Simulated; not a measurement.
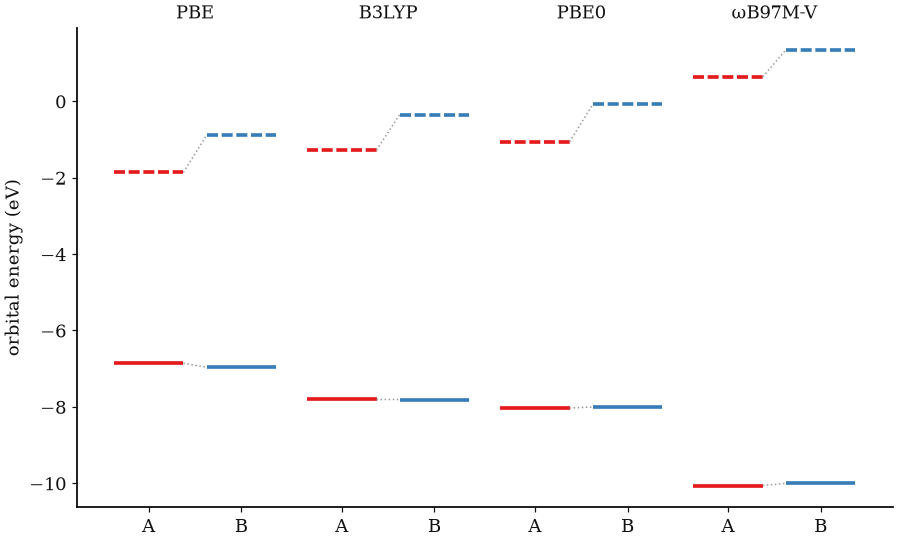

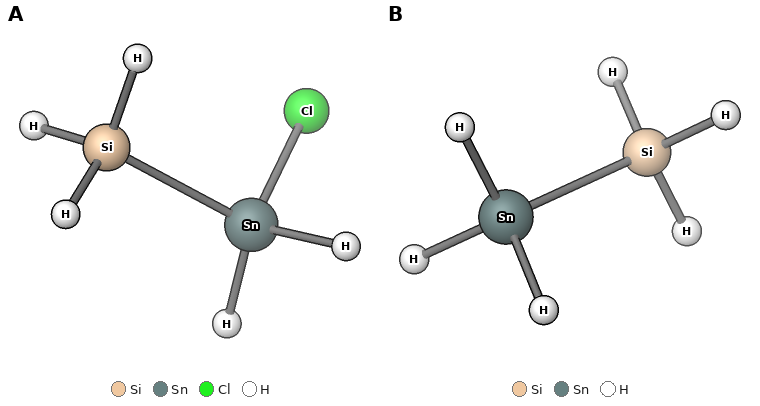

One change: A, SnSiH₅Cl (SMILES [SiH3][SnH2][Cl]), becomes B, SnSiH₆ (SMILES [SiH3][SnH3]). Cl on Sn is replaced by H. HOMO (solid) and LUMO (dashed) computed in def2-TZVPP at PBE0-D4/def2-TZVP geometries, both minima by their frequencies, gas phase. Empty levels above zero depend strongly on the basis.

> What does the change do to HOMO and LUMO?

PBE: the HOMO falls by 0.10 eV, the LUMO rises by 0.97 eV, and the separation goes from 5.00 to 6.07 eV. B3LYP: the HOMO hardly moves, the LUMO rises by 0.93 eV, and the separation goes from 6.53 to 7.46 eV. PBE0: the HOMO rises by 0.03 eV, the LUMO rises by 0.99 eV, and the separation goes from 6.97 to 7.93 eV. ωB97M-V: the HOMO rises by 0.06 eV, the LUMO rises by 0.71 eV, and the separation goes from 10.70 to 11.35 eV.

> Do the functionals agree on the effect?

Not on every direction; the HOMO shift lies between −0.10 and 0.06 eV and the LUMO shift between 0.71 and 0.99 eV, while the separations themselves differ by up to 5.7 eV between functionals.

Caveats: core potentials past krypton; spin-orbit coupling is left out, and with Sn it can shift these values.
